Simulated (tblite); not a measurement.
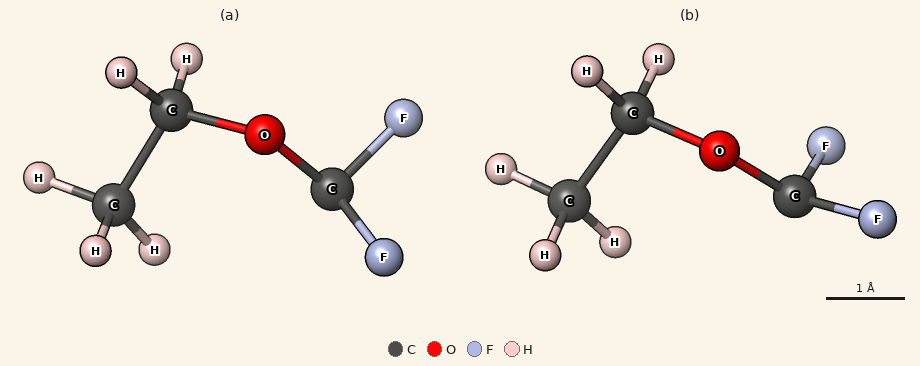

The structure of C3H5F2O (multiplicity 2) before (left) and after (right) a relaxation, at one scale.

Style: ball-and-stick. Shown face on.

Theory: tblite 0.8.0, GFN2-xTB geometry optimisation, gas phase. 

### What changed between the two?

After 82 geometry steps the energy has fallen by 12.9 kcal/mol. The largest move after the best rigid fit is that of an F atom, 0.73 Å. Largest moves by element: F 0.73 Å, C 0.28 Å, O 0.27 Å, H 0.25 Å. Some distances before and after: C–F 1.392 → 1.336 Å, C–O 1.388 → 1.340 Å, C–H 1.138 → 1.092 Å, C–C 1.501 → 1.524 Å. Bond angles that change, for instance: O–C–F 105.8° → 116.4°, O–C–F 105.2° → 112.2°, C–C–H 105.9° → 110.9°. Groups turn about C–O by about 50°.

The GFN2-xTB geometry optimisation behind this (11 atoms in its input) took 0.28 s of wall time on one thread of Arm Neoverse V1, with a peak memory of 0.18 GiB. The host was shared with other jobs.
